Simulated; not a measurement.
# Sc3ZnC antiperovskite: lattice stability ahead of a resistivity run

Question: is the lattice of Sc3ZnC antiperovskite stable, and if so, what are its coupling constant and resistivity?

Method: DFT LDA, scalar-relativistic, plane waves, PAW.

The structure was built from a prototype and need not be the compound's stable phase.

## (1) Starting point

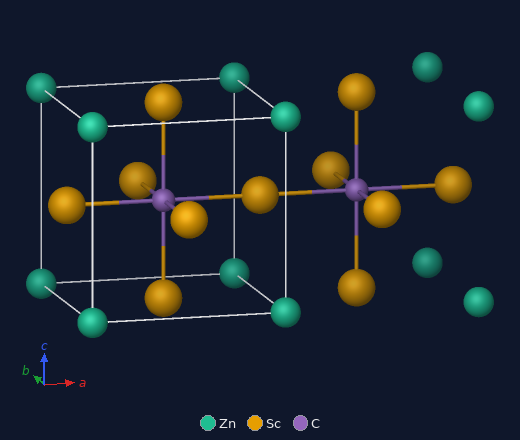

The starting structure, seen slightly off an axis (zinc teal, scandium orange, carbon purple). 2×1×1 cells are drawn. Some periodic images of atoms are drawn too.

## (2) Rough relaxation

The start is far from rest, so a relaxation with loose thresholds does the first part.

File input.yaml:

```yaml
crystal:
  lattice:
    - [4.55035, 0.0, 0.0]
    - [0.0, 4.55035, 0.0]
    - [0.0, 0.0, 4.55035]
  atoms:
    - { symbol: Zn, position: [0.0, 0.0, 0.0] }
    - { symbol: Sc, position: [0.5, 0.5, 0.0] }
    - { symbol: Sc, position: [0.5, 0.0, 0.5] }
    - { symbol: Sc, position: [0.0, 0.5, 0.5] }
    - { symbol: C, position: [0.5, 0.5, 0.5] }
kpoints:
  mp_grid: { grid: [4, 4, 4] }
hamiltonian:
  xc: lda
scf:
  occupations: { method: gaussian, width: 0.1 }
output:
  forces: true
  stress: true
  eigenvalues: true
relax:
  adjacent_minimum: "off"
  f_tol: 0.05
  max_steps: 80
  cell: { stress_tol: 0.5 }
```

Command:

```bash
$ dft run input.yaml --threads 4 --pin off --max-ram 16384MiB --backend cpu --events-out ev --progress --plain --runs-dir out
```

Numbers of over 12 decimals in the logs are rounded to 6 here.

The program printed:

```text
The last accepted step is kept in <dir> (removed where the run ends without a failure and the disk answers)
Engine: dft, aarch64-unknown-linux-gnu
Pseudopotentials: kind: paw
Pseudopotential: Zn, paw, valence charge 12, recommended cutoff 420 eV (normal), Zn.paw
Pseudopotential: Sc, paw, valence charge 11, recommended cutoff 420 eV (normal), Sc.paw
Pseudopotential: C, paw, valence charge 4, recommended cutoff 420 eV (normal), C.paw
Functional definition: SPW92
  exchange = slater_x
  correlation = pw_c
Crystal: 5 atoms, lattice volume = 94.218 Å³
Basis set: ecut = 420 eV, 1839 PW (Γ)
Bands: 30, of which v1, the nominal top of the filled ones, is band 25 counted from 1 (24 counted from 0)
Symmetry: 48 space group operations
Space group: Pm-3m (ITA 221), of the structure as read, at distance tolerance 4.6e-5 Å
k-points: 10 of 64
Non-local potential: Zn, projectors of the file, l = 0: 2, l = 1: 2, l = 2: 3, l = 3: 1
Non-local potential: Sc, projectors of the file, l = 0: 3, l = 1: 2, l = 2: 3, l = 3: 1
Non-local potential: C, projectors of the file, l = 0: 2, l = 1: 2, l = 2: 1
PAW form: soft (Blöchl's): semilocal exchange-correlation on the pseudo side does not see the compensation charge
PAW frozen core: Zn, regenerated for the run's functional, and the local potential with it (the file was generated under x = pbe(κ = 0.804, μ = 0.219515), c = pbe(β = 0.066725))
PAW frozen core: Sc, regenerated for the run's functional, and the local potential with it (the file was generated under x = pbe(κ = 0.804, μ = 0.219515), c = pbe(β = 0.066725))
PAW frozen core: C, regenerated for the run's functional, and the local potential with it (the file was generated under x = pbe(κ = 0.804, μ = 0.219515), c = pbe(β = 0.066725))
PAW one-centre angular grid: Zn, 590 points (default); XC on 64 Gauss nodes
PAW one-centre angular grid: Sc, 590 points (default); XC on 64 Gauss nodes
PAW one-centre angular grid: C, 110 points (default); XC on 64 Gauss nodes
Initial density: superposition of atomic densities (neutral atoms: chi_scale 0, normalization atom), corrected by the library's trained network
Initial wavefunctions: pseudopotential atomic-orbital guess
Functional: x = slater, c = lda
SCF iter   1: F=—  HF=-9758.310815 eV  |F-HF|=—  |Δ(HF+E_count)|=         —  Δρ=7.13e-3  dr2=8.57e-2  ethr=1.77e-3  ⟨swp⟩=4.9  Hψ=1216  notcnv=0
preconditioner: auto → Kerker (q_TF=auto, 2.447 Å⁻¹)  [metal: Δε(μ)=0.039 eV  Ē_g=5.787 eV  σ=0.100 eV  W_gap=0.21  n_scr=26 (ndim 8)  ℏωp=19.1 eV  f_vac=0.000  D(μ)=7.38/eV (n_scr^D=80)]
SCF iter   2: F=—  HF=-9758.294675 eV  |F-HF|=—  |Δ(HF+E_count)|=   1.61e-2  Δρ=3.80e-3  dr2=2.89e-2  ethr=1.75e-4  ⟨swp⟩=2.0  Hψ=435  notcnv=0  defer=4
SCF iter   3: F=—  HF=-9758.287580 eV  |F-HF|=—  |Δ(HF+E_count)|=   7.10e-3  Δρ=9.28e-4  dr2=1.32e-3  ethr=5.91e-5  ⟨swp⟩=2.0  Hψ=364  notcnv=0  defer=4
SCF iter   4: F=—  HF=-9758.287460 eV  |F-HF|=—  |Δ(HF+E_count)|=   1.19e-4  Δρ=9.59e-4  dr2=5.87e-4  ethr=2.69e-6  ⟨swp⟩=2.0  Hψ=424  notcnv=0  defer=4
SCF iter   5: F=—  HF=-9758.287198 eV  |F-HF|=—  |Δ(HF+E_count)|=   2.62e-4  Δρ=2.11e-4  dr2=4.68e-5  ethr=1.20e-6  ⟨swp⟩=2.0  Hψ=397  notcnv=0  defer=4
SCF iter   6: F=—  HF=-9758.287180 eV  |F-HF|=—  |Δ(HF+E_count)|=   1.77e-5  Δρ=8.91e-5  dr2=6.66e-6  ethr=9.55e-8  ⟨swp⟩=2.0  Hψ=431  notcnv=0  defer=5
SCF iter   7: F=—  HF=-9758.287179 eV  |F-HF|=—  |Δ(HF+E_count)|=   1.10e-6  Δρ=2.47e-5  dr2=4.12e-7  ethr=1.36e-8  ⟨swp⟩=2.0  Hψ=406  notcnv=0  defer=5
SCF iter   8: F=-9758.287179 eV  HF=-9758.287179 eV  |F-HF|=1.09e-8  |Δ(HF+E_count)|=   8.40e-8  Δρ=7.39e-6  dr2=4.26e-8  ethr=2.04e-10  ⟨swp⟩=7.1  Hψ=1129  notcnv=0
SCF 1 converged in 8 iterations: F = -9758.287179 eV  dr2 = 4.26e-8
  greatest PAW one-centre occupation: 0.998 electrons in one spin orbital (limit 2), on the Sc atom at site 3 (counted from 0), in its partial waves of l = 0
relax step   1: F+E_penalty+E_count = -9758.28717942 eV  Δ(F+E_penalty+E_count) = +0.000e0 eV  max|allowed force component| = 3.250e-29 eV/Å  Δτ_max = 0.0000 Å  P = -8.430 GPa  Ω = 94.218 Å³  (8 SCF iters, dr2 threshold 1.00e-7 eV, accepted)
Crystal: 5 atoms, lattice volume = 82.371 Å³
Basis set: ecut = 420 eV, 1575 PW (Γ)
Initial density: handed on by an earlier stage of this run
Initial wavefunctions: those handed on with the density
iter 1 solved again at ethr=1.77e-3 eV; its pass at ethr=3.10e-3 eV (dr2=8.69e-1 eV) is discarded
SCF iter   1: F=—  HF=-9758.688185 eV  |F-HF|=—  |Δ(HF+E_count)|=         —  Δρ=2.41e-2  dr2=8.94e-1  ethr=1.77e-3  ⟨swp⟩=1.2  Hψ=1569  notcnv=0
preconditioner: auto → Kerker (q_TF=auto, 2.502 Å⁻¹)  [metal: Δε(μ)=0.017 eV  Ē_g=5.805 eV  σ=0.100 eV  W_gap=0.10  n_scr=26 (ndim 8)  ℏωp=20.5 eV  f_vac=0.000  D(μ)=11.85/eV (n_scr^D=178)]
SCF iter   2: F=—  HF=-9758.524582 eV  |F-HF|=—  |Δ(HF+E_count)|=   1.64e-1  Δρ=5.99e-3  dr2=8.52e-2  ethr=1.77e-3  ⟨swp⟩=2.0  Hψ=477  notcnv=0
SCF iter   3: F=—  HF=-9758.503311 eV  |F-HF|=—  |Δ(HF+E_count)|=   2.13e-2  Δρ=5.31e-3  dr2=3.68e-2  ethr=1.74e-4  ⟨swp⟩=2.0  Hψ=537  notcnv=0  defer=6
SCF iter   4: F=—  HF=-9758.494752 eV  |F-HF|=—  |Δ(HF+E_count)|=   8.56e-3  Δρ=1.97e-3  dr2=4.72e-3  ethr=7.51e-5  ⟨swp⟩=2.0  Hψ=417  notcnv=0  defer=6
SCF iter   5: F=—  HF=-9758.493553 eV  |F-HF|=—  |Δ(HF+E_count)|=   1.20e-3  Δρ=7.84e-4  dr2=3.53e-4  ethr=9.64e-6  ⟨swp⟩=2.0  Hψ=484  notcnv=0  defer=6
SCF iter   6: F=—  HF=-9758.493530 eV  |F-HF|=—  |Δ(HF+E_count)|=   2.30e-5  Δρ=1.99e-4  dr2=3.15e-5  ethr=7.20e-7  ⟨swp⟩=2.0  Hψ=413  notcnv=0  defer=6
SCF iter   7: F=—  HF=-9758.493523 eV  |F-HF|=—  |Δ(HF+E_count)|=   7.50e-6  Δρ=6.11e-5  dr2=1.73e-6  ethr=6.42e-8  ⟨swp⟩=2.0  Hψ=398  notcnv=0  defer=6
SCF iter   8: F=-9758.493524 eV  HF=-9758.493524 eV  |F-HF|=6.54e-8  |Δ(HF+E_count)|=   9.91e-7  Δρ=1.02e-5  dr2=1.10e-7  ethr=1.02e-9  ⟨swp⟩=7.1  Hψ=1161  notcnv=0
SCF 2 converged in 8 iterations: F = -9758.493524 eV  dr2 = 1.10e-7
  greatest PAW one-centre occupation: 0.998 electrons in one spin orbital (limit 2), on the Sc atom at site 2 (counted from 0), in its partial waves of l = 0
relax step   2: F+E_penalty+E_count = -9758.49352351 eV  Δ(F+E_penalty+E_count) = -2.063e-1 eV  max|allowed force component| = 8.309e-30 eV/Å  Δτ_max = 0.0000 Å  P = +4.383 GPa  Ω = 82.371 Å³  energy of the carried Pulay correction = +6.099e-3 eV  (8 SCF iters, dr2 threshold 5.00e-7 eV, accepted)
Crystal: 5 atoms, lattice volume = 86.073 Å³
Basis set: ecut = 420 eV, 1743 PW (Γ)
iter 1 solved again at ethr=2.33e-4 eV; its pass at ethr=3.10e-3 eV (dr2=1.14e-1 eV) is discarded
SCF iter   1: F=—  HF=-9758.560603 eV  |F-HF|=—  |Δ(HF+E_count)|=         —  Δρ=8.52e-3  dr2=1.20e-1  ethr=2.33e-4  ⟨swp⟩=1.0  Hψ=1538  notcnv=0
preconditioner: auto → Kerker (q_TF=auto, 2.484 Å⁻¹)  [metal: Δε(μ)=0.041 eV  Ē_g=5.987 eV  σ=0.100 eV  W_gap=0.23  n_scr=26 (ndim 8)  ℏωp=20.0 eV  f_vac=0.000  D(μ)=8.89/eV (n_scr^D=122)]
SCF iter   2: F=—  HF=-9758.538483 eV  |F-HF|=—  |Δ(HF+E_count)|=   2.21e-2  Δρ=2.14e-3  dr2=1.27e-2  ethr=2.33e-4  ⟨swp⟩=2.0  Hψ=437  notcnv=0
SCF iter   3: F=—  HF=-9758.535413 eV  |F-HF|=—  |Δ(HF+E_count)|=   3.07e-3  Δρ=1.75e-3  dr2=5.05e-3  ethr=2.58e-5  ⟨swp⟩=2.0  Hψ=455  notcnv=0
SCF iter   4: F=—  HF=-9758.534272 eV  |F-HF|=—  |Δ(HF+E_count)|=   1.14e-3  Δρ=7.45e-4  dr2=6.47e-4  ethr=1.03e-5  ⟨swp⟩=2.0  Hψ=410  notcnv=0
SCF iter   5: F=—  HF=-9758.534080 eV  |F-HF|=—  |Δ(HF+E_count)|=   1.92e-4  Δρ=3.00e-4  dr2=7.12e-5  ethr=1.32e-6  ⟨swp⟩=2.0  Hψ=409  notcnv=0
SCF iter   6: F=—  HF=-9758.534066 eV  |F-HF|=—  |Δ(HF+E_count)|=   1.36e-5  Δρ=8.62e-5  dr2=6.14e-6  ethr=1.45e-7  ⟨swp⟩=2.0  Hψ=423  notcnv=0
SCF iter   7: F=-9758.534065 eV  HF=-9758.534064 eV  |F-HF|=8.46e-8  |Δ(HF+E_count)|=   1.78e-6  Δρ=2.59e-5  dr2=3.17e-7  ethr=1.02e-9  ⟨swp⟩=5.4  Hψ=1186  notcnv=0
SCF 3 converged in 7 iterations: F = -9758.534065 eV  dr2 = 3.17e-7
  greatest PAW one-centre occupation: 0.998 electrons in one spin orbital (limit 2), on the Sc atom at site 1 (counted from 0), in its partial waves of l = 0
relax step   3: F+E_penalty+E_count = -9758.53406454 eV  Δ(F+E_penalty+E_count) = -4.054e-2 eV  max|allowed force component| = 1.466e-29 eV/Å  Δτ_max = 0.0000 Å  P = -0.536 GPa  Ω = 86.073 Å³  energy of the carried Pulay correction = +4.107e-3 eV  (7 SCF iters, dr2 threshold 5.00e-7 eV, accepted)
[...]
relax step   4: F+E_penalty+E_count = -9758.53502765 eV  Δ(F+E_penalty+E_count) = -9.631e-4 eV  max|allowed force component| = 1.336e-29 eV/Å  Δτ_max = 0.0000 Å  P = -0.027 GPa  Ω = 85.653 Å³  energy of the carried Pulay correction = +4.329e-3 eV  (6 SCF iters, dr2 threshold 5.00e-7 eV, accepted)
Initial wavefunctions: pseudopotential atomic-orbital guess (no wavefunctions were taken with the density)
iter 1 solved again at ethr=7.75e-8 eV; its pass at ethr=3.10e-3 eV (dr2=3.80e-5 eV) is discarded
SCF iter   1: F=—  HF=-9758.532213 eV  |F-HF|=—  |Δ(HF+E_count)|=         —  Δρ=1.64e-4  dr2=4.11e-6  ethr=7.75e-8  ⟨swp⟩=3.2  Hψ=1958  notcnv=0
preconditioner: auto → Kerker (q_TF=auto, 2.486 Å⁻¹)  [metal: Δε(μ)=0.012 eV  Ē_g=5.913 eV  σ=0.100 eV  W_gap=0.07  n_scr=26 (ndim 8)  ℏωp=20.1 eV  f_vac=0.000  D(μ)=10.20/eV (n_scr^D=146)]
SCF iter   2: F=—  HF=-9758.532210 eV  |F-HF|=—  |Δ(HF+E_count)|=   2.68e-6  Δρ=9.57e-5  dr2=1.70e-6  ethr=8.38e-9  ⟨swp⟩=2.0  Hψ=408  notcnv=0
SCF iter   3: F=—  HF=-9758.532211 eV  |F-HF|=—  |Δ(HF+E_count)|=   4.80e-7  Δρ=3.72e-5  dr2=1.67e-7  ethr=3.47e-9  ⟨swp⟩=2.0  Hψ=350  notcnv=0
SCF iter   4: F=—  HF=-9758.532211 eV  |F-HF|=—  |Δ(HF+E_count)|=   3.16e-8  Δρ=9.36e-6  dr2=5.23e-8  ethr=3.40e-10  ⟨swp⟩=2.0  Hψ=414  notcnv=0
SCF iter   5: F=-9758.532211 eV  HF=-9758.532211 eV  |F-HF|=1.08e-9  |Δ(HF+E_count)|=   1.46e-8  Δρ=1.49e-6  dr2=1.26e-9  ethr=1.02e-11  ⟨swp⟩=3.2  Hψ=1141  notcnv=0
SCF 5 converged in 5 iterations: F = -9758.532211 eV  dr2 = 1.26e-9
relax step   5: F+E_penalty+E_count = -9758.53221064 eV  Δ(F+E_penalty+E_count) = +2.817e-3 eV  max|allowed force component| = 1.008e-29 eV/Å  Δτ_max = 0.0000 Å  P = -0.078 GPa  Ω = 85.653 Å³  stress off target by 7.82e-2 GPa  SCF on the basis re-selected at this cell (its energy is not comparable with the rows above)  (5 SCF iters)
basis re-selected at this cell: Δ(F+E_penalty+E_count) = +2.817e-3 eV, ΔP = -0.051 GPa vs the last step (what re-selecting the basis moved, of the pressure what is left beyond the Pulay correction that the steps carried, after the strain that the cell walked since its last selection, with what the two solves' SCF thresholds leave and, on support functions, any second-order correction that the steps lacked; it is no measure of the basis error at this ecutwfc). The dense FFT grid was sized anew with the basis: this SCF ran on 30×30×30 points, the steps before it on 32×32×32, so part of this shift can come from that change (see relax.cell in the input reference). [rest of the remark cut]
SCF converged after 5 iterations
Free energy (F): -9758.532211 eV
Harris-Foulkes:  -9758.532211 eV  (|F-HF|=1.08e-9)
Internal energy: -9758.481203 eV  (E = F + TS)
E sigma→0 (E₀):  -9758.506707 eV
Entropy (-TS):   -0.051008 eV (-10.202 meV/atom)
Fermi energy:    10.120873 eV
--- Per-component energies (eV) ---
  E_band       = -393.222002
  E_kinetic    = 1008.982503
  E_local      = -4076.716524  (includes V_loc(G=0)·N_el)
  E_nonlocal   = 895.518491
  E_hartree    = 1514.535847
  E_xc         = -496.618792
  E_vxc        = -503.653421  (∫ρ·V_xc dr)
  E_paw        = -4571.597544  (= ΣΔE_a)
  E_vpaw       = -746.424350  (= ΣTr[D̂ρ^β])
  E_aug_tail   = -0.000315  (compensation charges beyond the density's cutoff)
  E_ewald      = -4035.119611
  E_core_change = 2.534742  (= ΣΔE_core)
  E_smearing   = -0.051008  (= −TS)
  E_closure    = 0.000000  (closes the sum)
  Σ components = -9758.532211   (vs F -9758.532211, Δ=0.00e0)
--- Forces (eV/Å), atoms counted from 1 ---
  atom   1  Zn     0.00000000     0.00000000     0.00000000
  atom   2  Sc    -0.00000000    -0.00000000    -0.00000000
  atom   3  Sc    -0.00000000     0.00000000    -0.00000000
  atom   4  Sc     0.00000000     0.00000000     0.00000000
  atom   5  C     -0.00000000    -0.00000000    -0.00000000
  max |Σ_I F_I| component: 1.79e-29 eV/Å
--- Stress (GPa, compression-positive) ---
       -0.078221       0.000000       0.000000
        0.000000      -0.078221       0.000000
        0.000000       0.000000      -0.078221
  P = ⅓ Tr σ = -0.0782 GPa (-0.782 kbar)
--- Band table (eV; the first three rows and the last of 10) ---
  k-point 0: bands = [... 21 lower, 9.3913, 10.0362, 10.0362, 10.1609, 10.1609, 10.1609, 13.1066, 13.1066, ... 1 higher]
  k-point 1: bands = [... 21 lower, 9.0550, 9.5738, 10.2017, 10.2017, 10.2977, 10.4894, 12.1664, 12.8218, ... 1 higher]
  k-point 2: bands = [... 21 lower, 8.8265, 8.8265, 10.1036, 10.1036, 10.4650, 11.1935, 12.1221, 12.5346, ... 1 higher]
  k-point 9: bands = [... 21 lower, 6.4171, 10.1218, 10.1218, 10.1218, 11.8245, 11.8245, 11.8245, 11.9477, ... 1 higher]
--- Relaxed structure (4 steps of the walk, 4 accepted, 1 SCFs on fresh bases) ---
  F+E_penalty+E_count = -9758.53221064 eV   max|allowed force component| = 1.008e-29 eV/Å   (the final SCF, on the basis selected at the relaxed cell)
  cell:  # Å, volume = 85.6532 Å³
    - [4.408063, 0, 0]
    - [0, 4.408063, 0]
    - [0, 0, 4.408063]
  atoms:
    - { symbol: Zn, position: [0, 0, 0] }
    - { symbol: Sc, position: [0.5, 0.5, 0] }
    - { symbol: Sc, position: [0.5, 0, 0.5] }
    - { symbol: Sc, position: [0, 0.5, 0.5] }
    - { symbol: C, position: [0.5, 0.5, 0.5] }
```

Run time: 3.7 s. Hardware: 4 threads of Arm Neoverse V1, shared host; peak memory 0.4 GiB.

The steps of the relaxation:

```tsv
step	energy less that of the first step (eV)	largest force component (eV/Å)	pressure (GPa)	volume (Å³)
1	0.0000	0.0000	-8.43	94.22
2	-0.2063	0.0000	4.38	82.37
3	-0.2469	0.0000	-0.54	86.07
4	-0.2478	0.0000	-0.03	85.65
5*	-0.2450	0.0000	-0.08	85.65
```

Relaxation steps marked * repeat the geometry before them on a plane-wave basis chosen anew for their cell, so energy and pressure can jump there.

The run keeps the 48 symmetry operations that it works with, so distortions that break them were not tested.

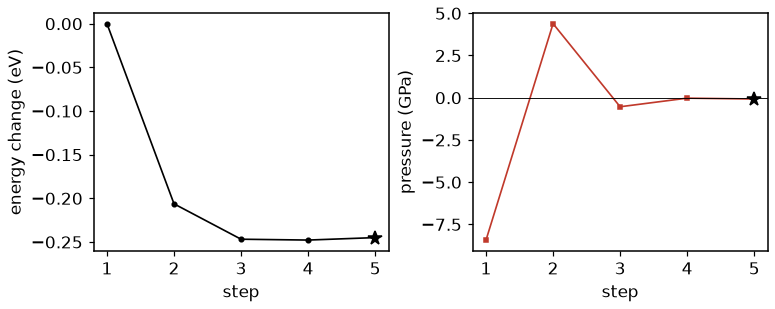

Energy and pressure along the relaxation. Stars mark steps on a basis chosen anew.

```tsv
conventional cell, symmetrised	before	after	change
a (Å)	4.550	4.408	-3.1 %
b (Å)	4.550	4.408	-3.1 %
c (Å)	4.550	4.408	-3.1 %
volume (Å³/atom)	18.84	17.13	-9.1 %
```

Final coordinates:

```xyz
5
Lattice="4.4081 0.0000 0.0000 0.0000 4.4081 0.0000 0.0000 0.0000 4.4081" Properties=species:S:1:pos:R:3 pbc="T T T"
Zn    0.0000    0.0000    0.0000
Sc    2.2040    2.2040    0.0000
Sc    2.2040    0.0000    2.2040
Sc    0.0000    2.2040    2.2040
C     2.2040    2.2040    2.2040
```

This step gave:

* pressure: -0.07822 GPa
* volume per atom: 17.13 Å³
* metallic on mesh: yes
* gap on the k-mesh: 0 eV

The largest force is now zero by symmetry and the largest stress component 0.078 GPa.

## (3) Relaxation

Lattice constant and positions set the bands and the force constants, so the cell is relaxed first.

input.yaml, the sections that differ from step 2:

```yaml
crystal:
  lattice:
    - [4.4080633983, 0.0, 0.0]
    - [0.0, 4.4080633983, 0.0]
    - [0.0, 0.0, 4.4080633983]
  atoms:
    - { symbol: Zn, position: [0.0, 0.0, 0.0] }
    - { symbol: Sc, position: [0.5, 0.5, 0.0] }
    - { symbol: Sc, position: [0.5, 0.0, 0.5] }
    - { symbol: Sc, position: [0.0, 0.5, 0.5] }
    - { symbol: C, position: [0.5, 0.5, 0.5] }
kpoints:
  mp_grid: { grid: [6, 6, 6] }
relax:
  adjacent_minimum: "off"
  f_tol: 0.005
  max_steps: 80
  cell: { stress_tol: 0.05 }
# hamiltonian, scf, output: as in step 2
```

The program printed:

```text
[the first part of the log is left out]
  E_core_change = 2.534742  (= ΣΔE_core)
  E_smearing   = -0.051045  (= −TS)
  E_closure    = 0.000000  (closes the sum)
  Σ components = -9758.519648   (vs F -9758.519648, Δ=0.00e0)
[...]
--- Stress (GPa, compression-positive) ---
        0.017693       0.000000       0.000000
        0.000000       0.017693       0.000000
        0.000000       0.000000       0.017693
  P = ⅓ Tr σ = 0.0177 GPa (0.177 kbar)
--- Band table (eV; the first three rows and the last of 20) ---
[...]
--- Relaxed structure (2 steps of the walk, 2 accepted, 1 SCFs on fresh bases) ---
[...]
cell:  # Å, volume = 85.5848 Å³
    - [4.406890, 0, 0]
    - [0, 4.406890, 0.0]
    - [0, 0.0, 4.406890]
  atoms:
    - { symbol: Zn, position: [0, 0, 0] }
    - { symbol: Sc, position: [0.5, 0.5, 0] }
    - { symbol: Sc, position: [0.5, 0, 0.5] }
    - { symbol: Sc, position: [0, 0.5, 0.5] }
    - { symbol: C, position: [0.5, 0.5, 0.5] }
```

It took 3.8 s on 4 threads; peak memory 0.43 GiB.

Little changed from the start: no atom moved by 0.005 Å and no cell edge by 0.1 %.

This step gave:

```yaml
pressure: 0.01769 GPa
volume_per_atom: 17.12 Å³
```

The largest force is now zero by symmetry and the largest stress component 0.018 GPa, small enough for phonons.

(Part 1 of 2 ends here.)

[Logs are printed without paths, hosts, clocks, repeated set-up lines and the standing remarks that a program may print on its own settings, such as how far it seeks lower states.]

[Hosts, paths, dates, database ids (printed as entryN), source tags and the programs' standing remarks are cut or masked in the printed files.]
